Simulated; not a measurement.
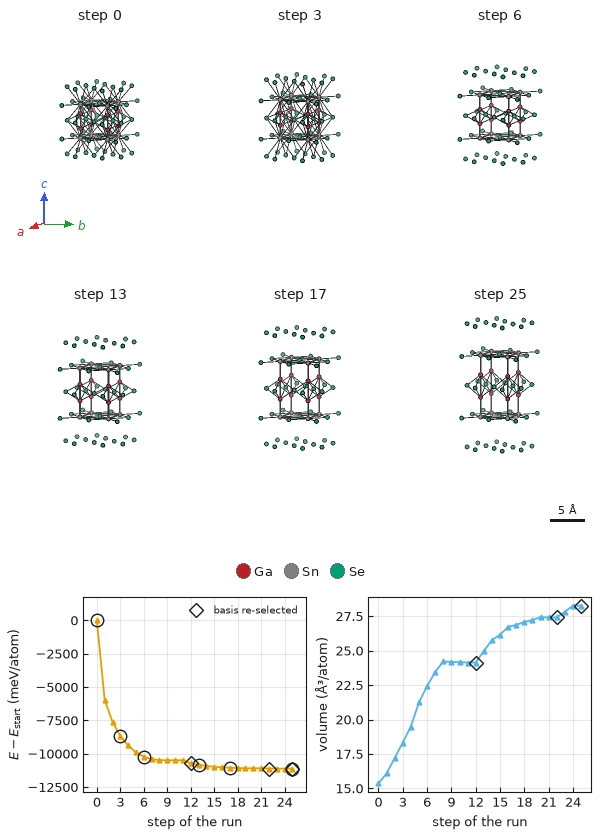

Frames of a relaxation of a crystal of Ga2SnSe3 (a generated structure, set up in P4/mmm) (coarse preliminary run), marked on the history of the run. Style: ball-and-stick. Shown: the cell of the calculation, slightly off an axis.

Theory: DFT PBE, scalar-relativistic, plane waves, PAW.

Input
```yaml
crystal:
  lattice:
    - [4.28641142, 0.0, 0.0]
    - [0.0, 4.28641142, 0.0]
    - [0.0, 0.0, 5.01790057]
  atoms:
    - { symbol: Ga, position: [0.0, 0.0, 0.71842139] }
    - { symbol: Ga, position: [0.0, 0.0, 0.28157861] }
    - { symbol: Sn, position: [0.0, 0.0, 0.0] }
    - { symbol: Se, position: [0.0, 0.5, 0.5] }
    - { symbol: Se, position: [0.5, 0.0, 0.5] }
    - { symbol: Se, position: [0.5, 0.5, 0.0] }
basis:
  ecutwfc: 420
kpoints:
  mp_grid: { grid: [4, 4, 4] }
hamiltonian:
  xc: pbe
scf:
  occupations: { method: gaussian, width: 0.1 }
  lower_state_search: "off"
output:
  forces: true
  stress: true
  eigenvalues: true
relax:
  adjacent_minimum: "off"
  f_tol: 0.04
  max_steps: 70
  cell: { stress_tol: 0.4 }
```

Launched with:
```bash
dft run input.yaml --threads 1 --pin off --max-ram 2560MiB --backend cpu --events-out ev --progress --plain --runs-dir out
```

Describe the path.

Answer. Over 22 accepted moves (25 points after the start) the energy falls by 11109 meV per atom. The largest force component goes from 110 to 0.011 eV/Å. The pressure goes from 232.43 to −0.05 GPa. The SCF was repeated 3 times at an unchanged geometry on a basis and grid sized afresh for the cell, which shifted the energy by 237 meV per atom at most. The largest moves relative to the cell, 0.31 Å, are those of Ga1 and Ga2. Ga1 goes along −c. Se and Sn stay in place. The volume changes by +84.0 %, with a = b 4.286 → 4.296 Å (+0.2 %), c 5.018 → 9.193 Å (+83.2 %). Some distances before and after: Sn3–Se4 3.300 → 5.074 Å, Se4–Se6 3.300 → 5.074 Å, Ga1–Sn3 1.413 → 2.903 Å, Ga1–Ga2 2.192 → 3.388 Å. Near contacts open, among them: Ga1–Ga2 (2.19 → 3.39 Å). Bond angles that change, for instance: Ga1–Se4–Ga1 125.8° → 103.5°, Se4–Ga1–Se4 125.8° → 103.5°, Se4–Ga1–Se5 78.0° → 67.5°. The space group stays P4/mmm (No. 123). Energy changes below include the shifts from bases selected anew. From step 0 to 3: Ga atoms move most (0.30 Å), volume +19.3 %, energy −8674 meV per atom. From step 3 to 6: volume +22.3 %, energy −1536 meV per atom. From step 6 to 13: Ga atoms move most (0.02 Å), volume +11.4 %, energy −613 meV per atom. From step 13 to 17: Ga atoms move most (0.10 Å), volume +7.6 %, energy −226 meV per atom. From step 17 to 25: Ga atoms move most (0.04 Å), volume +5.2 %, energy −60.0 meV per atom.

| step | E − E(0), meV/atom | largest force component, eV/Å | pressure, GPa | volume, Å³/atom | note |
| --- | --- | --- | --- | --- | --- |
| 0 | 0.00 | 109.4540 | 232.43 | 15.366 |  |
| 1 | -5967.20 | 28.6759 | 134.25 | 16.088 |  |
| 2 | -7598.94 | 14.1958 | 94.84 | 17.199 |  |
| 3 | -8673.98 | 5.1579 | 67.27 | 18.336 |  |
| 4 | -9374.55 | 1.8818 | 47.68 | 19.497 |  |
| 5 | -9898.10 | 1.7223 | 29.13 | 21.259 |  |
| 6 | -10210.25 | 0.8682 | 18.10 | 22.421 |  |
| 7 | -10395.26 | 0.2193 | 9.03 | 23.452 |  |
| 8 | -10472.70 | 0.0770 | 1.75 | 24.223 |  |
| 9 | -10481.41 | 0.1597 | 0.16 | 24.174 |  |
| 10 | -10481.57 | 0.0483 | 0.03 | 24.177 |  |
| 11 | -10481.82 | 0.0032 | 0.04 | 24.141 |  |
| 12 | -10718.85 | 0.0044 | 9.41 | 24.141 | same geometry, new basis |
| 13 | -10823.08 | 0.1614 | 6.51 | 24.987 |  |
| 14 | -10903.90 | 0.2507 | 4.22 | 25.764 |  |
| 15 | -10969.21 | 0.0645 | 2.85 | 26.175 |  |
| 16 | -11014.84 | 0.3831 | 1.77 | 26.728 |  |
| 17 | -11049.15 | 0.0278 | 1.05 | 26.885 |  |
| 18 | -11069.35 | 0.0579 | 0.80 | 27.087 |  |
| 19 | -11082.85 | 0.0661 | 0.35 | 27.232 |  |
| 20 | -11083.65 | 0.0715 | -0.14 | 27.442 |  |
| 21 | -11083.96 | 0.0232 | -0.02 | 27.413 |  |
| 22 | -11102.26 | 0.0047 | 0.90 | 27.413 | same geometry, new basis |
| 23 | -11107.74 | 0.0049 | 0.41 | 27.833 |  |
| 24 | -11109.02 | 0.0114 | -0.04 | 28.274 |  |
| 25 | -11109.12 | 0.0113 | -0.05 | 28.274 | same geometry, new basis |

The PBE cell relaxation behind this (6 atoms in its input) needed 63 s (wall time) on one thread of AMD EPYC 9R45 (Zen 5), with a peak memory of 0.57 GiB. The host was shared with other jobs. The program was a development build.
